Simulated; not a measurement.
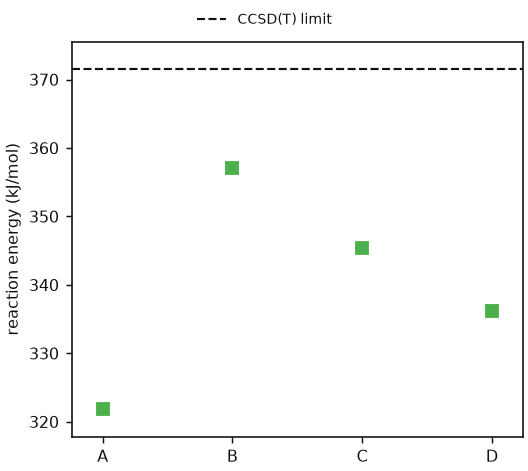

Electronic reaction energy of Si₂F₆ (F[Si](F)(F)[Si](F)(F)F) → 2 SiF₃ (F[Si](F)F) [doublet] (SMILES in brackets) at several levels (functionals in def2-TZVPP unless a basis is named), isolated molecules at PBE0-D4 triple-zeta geometries, minima by their frequencies, no zero-point or thermal terms. The line is frozen-core CCSD(T) at the basis limit (MP2 extrapolated from triple and quadruple zeta, plus CCSD(T) less MP2 in a smaller set). The distance of MP2/def2-QZVPP to the limit includes basis error. The limit lies 8.9 kJ/mol from CCSD(T)/def2-TZVPP, so the line itself is uncertain by a part of that.

Question: The letters stand for BLYP, HSE06, MP2/def2-QZVPP and r2SCAN. Which is which?

Answer: A: BLYP (321.8 kJ/mol); B: MP2/def2-QZVPP (357.1 kJ/mol); C: HSE06 (345.4 kJ/mol); D: r2SCAN (336.2 kJ/mol).
